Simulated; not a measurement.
# Does disorder add resistance in series? Nb(100) layers with 75 % Au

Two lengths of the disordered region are known. What area resistance does the third give?

**Method.** Plane waves with PAW datasets at their recommended cutoffs (420 eV for most), Fermi-Dirac smearing; ballistic transmission by layer matching. The area resistance is RA = A (h/2e²)(1/T − 1/N), with T the zone-mean transmission per spin and N the lead's channels, both averaged over a few energies near the Fermi level; for magnets each spin is taken apart, with h/e², and the two conduct in parallel. Lateral cell 2x2, PBE, a fresh random draw for each length.

Results; the value marked ? is to be predicted:

| length (Å) | channels N | RA (fΩ m²) |
| --- | --- | --- |
| 6.61 | 10.92 | 1.31 |
| 13.2 | 10.96 | 2.72 |
| 19.8 | 10.96 | ? |

Worked fit:

Ohm's law makes RA linear in the length: the slope is (2.72 − 1.31)/(13.2 − 6.61) = 0.214 fΩ m² per Å, or 214 µΩ cm. Then 2.72 + 0.214 × 6.61. Predicted: 4.13 fΩ m².

Check against the run:

3.45 fΩ m², so the prediction is 20 % too high. The three lengths together give 162 µΩ cm. Single draws scatter; these runs don't part the causes of the miss, and leave the question open.

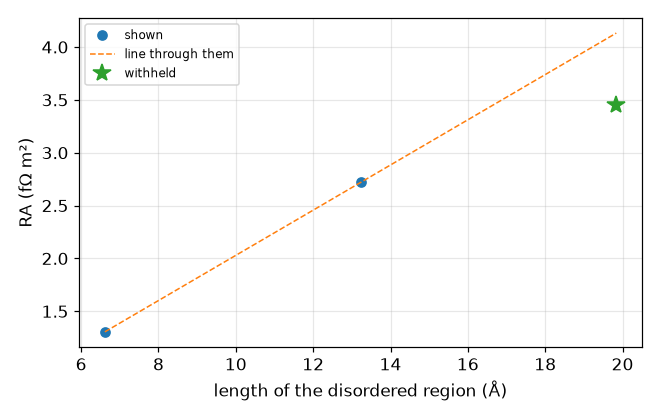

Area resistance against length.

**Limits.** The scatterers repeat sideways with the small cell. The slope is a raw one; a model of isotropic scattering puts it 1.00 times the bulk value over these lengths. Atoms sit unrelaxed on the host's lattice, and the pair may not mix at random in practice. Spin-orbit coupling is left out, which matters for Au.

Measured cost of this study's runs, whether or not they are used above (SCF and transmission, PBE, k-mesh 4×4×1, cutoff 420 eV), all on 4 threads of Arm Neoverse V2, shared host:

| formula | atoms | wall time |
| --- | --- | --- |
| Nb11Au3 | 56 | 10 min |
| Nb2Au | 72 | 29 min |
| Nb13Au9 | 88 | 41 min |
